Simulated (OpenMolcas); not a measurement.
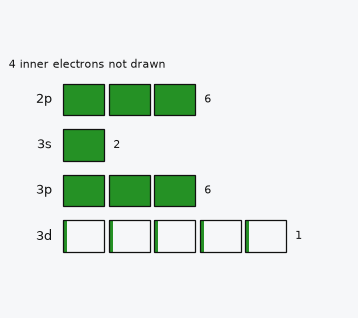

Fig. 1: The outer shells of the leading configuration of the lowest level: a box for each of the 2l + 1 orbitals, shaded by the share of the shell that is filled, with the electron count at the right.

# Multiconfigurational calculation for V⁴⁺ complex

System: V⁴⁺ with 6 ligands (OH; octahedron, 2.02 Å), neutralised by 6 outer point charges of +0.33 e, whose field is part of the energies.
Method: state-averaged SS-CASPT2, IPEA shift 0.25, imaginary shift 0.1 hartree, closed shells 3s 3p of the metal and the valence shells of the ligands correlated, active space 1 electron in the shell 3d, basis ANO-RCC-VDZP on the metal and ANO-RCC-VDZP on the ligands, DKH2 scalar Hamiltonian, spin-orbit coupling by RASSI with atomic mean-field integrals (OpenMolcas).

### The input
```
&GATEWAY
Coord
13

V 0.0 0.0 0.0
O 2.020000 0.000000 0.000000
H 2.429940 0.879119 0.000000
O 0.000000 2.020000 0.000000
H 0.000000 2.429940 0.879119
O -2.020000 0.000000 0.000000
H -2.429940 -0.879119 0.000000
O 0.000000 -2.020000 0.000000
H 0.000000 -2.429940 -0.879119
O 0.000000 0.000000 2.020000
H 0.879119 0.000000 2.429940
O 0.000000 0.000000 -2.020000
H -0.879119 0.000000 -2.429940
Basis=V.ANO-RCC-VDZP,H.ANO-RCC-VDZP,O.ANO-RCC-VDZP
Group=XYZ
NoMove
AngMom=0.0 0.0 0.0
AMFI
RICD
XField
3 Angstrom 0
5.420000 0.000000 0.000000 0.333333
0.000000 5.420000 0.000000 0.333333
0.000000 0.000000 5.420000 0.333333
&SEWARD
&RASSCF
FileOrb=start.orb
Symmetry=1
Spin=2
nActEl=1 0 0
Inactive=18 21
Ras2=5 0
CIRoot=5 5 1
SDav=5
CIMx=300
Iter=150 100
PrWF=0.3
OrbListing=Nothing
MaxOrb=0
LevShft=1.0
>>> COPY $Project.JobIph JOB001
&RASSI
NrOfJobIphs=1 5
1 2 3 4 5
IphNames
JOB001
EJob
SpinOrbit
DIPRint=1.0
SOCoupling=1000.0
Subsets=2
Property=9
'ANGMOM' 1 'ANGMOM' 2 'ANGMOM' 3 'MLTPL  1' 1 'MLTPL  1' 2 'MLTPL  1' 3
'AMFI' 1 'AMFI' 2 'AMFI' 3
SOProperty=3
'ANGMOM' 1 'ANGMOM' 2 'ANGMOM' 3
>>> COPY JOB001 $Project.JobIph
&CASPT2
Multistate=5 1 2 3 4 5
NoMult
Frozen=5 6
IPEA=0.25
Imaginary=0.1
MaxIter=60
WThr=0.0 0.3 0.05
PrWF=0.5
NoMix
```

The file start.orb holds starting orbitals from an earlier step. A driver script formed the levels outside the program, from RASSI's spin-orbit matrix and the CASPT2 energies (for multi-state variants, the effective Hamiltonian), averaged over the components of each term or state. The log and the time are those of the CASPT2 step.

Hardware: 1 thread of Arm Neoverse V2, 24 GiB of memory available, shared host.

Run as:
```bash
OMP_NUM_THREADS=1 MOLCAS_MEM=2457 MOLCAS_PROJECT=a pymolcas a.inp > a.log  # once for each step of the input, in one work folder
```

### Log (extracts)
```
--- CASPT2 ---
Orbital specifications:
      -----------------------

      Symmetry species                           1   2
                                                ag  au
      Frozen orbitals                            5   6
      Inactive orbitals                         13  15
      Active orbitals                            5   0
      Secondary orbitals                        49  55
      Deleted orbitals                           0   0
      Number of basis functions                 72  76
Type of calculation                        SS-CASPT2
      Fock operator                              state-specific
      IPEA shift                                 0.25
      Real shift                                 0.00
      Imaginary shift                            0.10
      The input orbitals will be transformed to quasi-canonical
Reference energy:       -1401.6737953012
      E2 (Non-variational):      -1.6944425584
      Shift correction:          -0.0020081214
      E2 (Variational):          -1.6964506799
      Total energy:           -1403.3702459811
      Residual norm:              0.0000001383
      Reference weight:           0.65924
      Contributions to the CASPT2 correlation energy
      Active & Virtual Only:         -0.0000000002
      One Inactive Excited:          -0.0648579128
      Two Inactive Excited:          -1.6295846454
Reference energy:       -1401.6737953012
      E2 (Non-variational):      -1.6944490567
      Shift correction:          -0.0020082113
      E2 (Variational):          -1.6964572679
      Total energy:           -1403.3702525691
      Residual norm:              0.0000001385
      Reference weight:           0.65924
      Contributions to the CASPT2 correlation energy
      Active & Virtual Only:         -0.0000000002
      One Inactive Excited:          -0.0648641420
      Two Inactive Excited:          -1.6295849144
::    CASPT2 Root  1     Total energy:  -1403.37024598
::    CASPT2 Root  2     Total energy:  -1403.37025257
::    CASPT2 Root  3     Total energy:  -1403.36614596
::    CASPT2 Root  4     Total energy:  -1403.27136483
::    CASPT2 Root  5     Total energy:  -1403.27134502
```

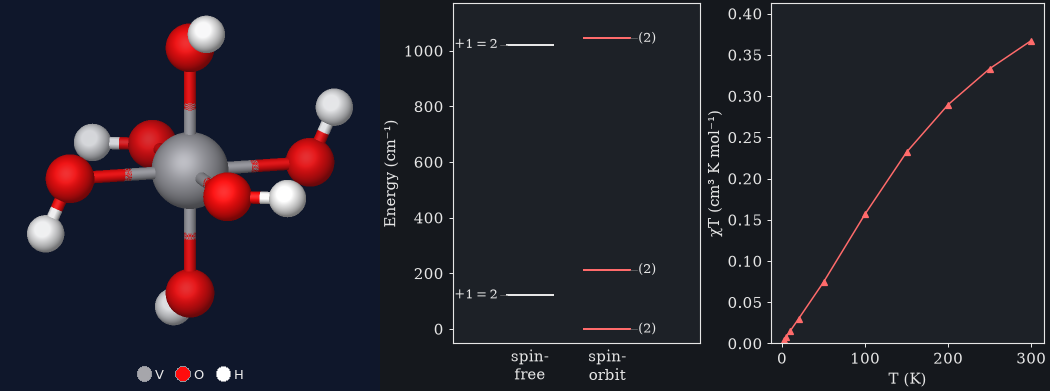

Fig. 2: V⁴⁺ (3d) with 6 ligands, OH⁻, at 2.02 Å (arrangement: octahedron, Ci), neutralised by outer point charges of +0.33 e, and its levels and susceptibility. Labels give the representation in O, Td, D4 or D3 as the site allows (double group for half-integer spin) where it could be assigned and, in brackets, the degeneracy; spin-free states, where drawn, share the zero of the spin-orbit levels. Powder susceptibility by Van Vleck's formula. The ground level is a Kramers doublet, 100 % from states of spin multiplicity 2. Its principal g values are all close to zero. The next level lies at 214 cm⁻¹. χT is close to 0 cm³ K mol⁻¹ at 2 K and 0.367 at 300 K, an effective moment of 1.71 μB.

### Results in brief

```
                                 quantity                value
                                  outcome            converged
      energy of the lowest spin-free term  −1403.37025 hartree
    energy of the lowest spin-orbit level  −1403.37080 hartree
                CASPT2 correlation energy      −1.6965 hartree
largest spread among components of a term             4.3 cm⁻¹
                  lowest reference weight                0.659
                                wall time                 15 s
                              peak memory             0.18 GiB
```

### Remarks

Limits: orbital doublet at a regular site, Jahn-Teller distortion not allowed for; covalent bonds, ligand orbitals missing from the active space; distances are set from ionic radii, not optimised.
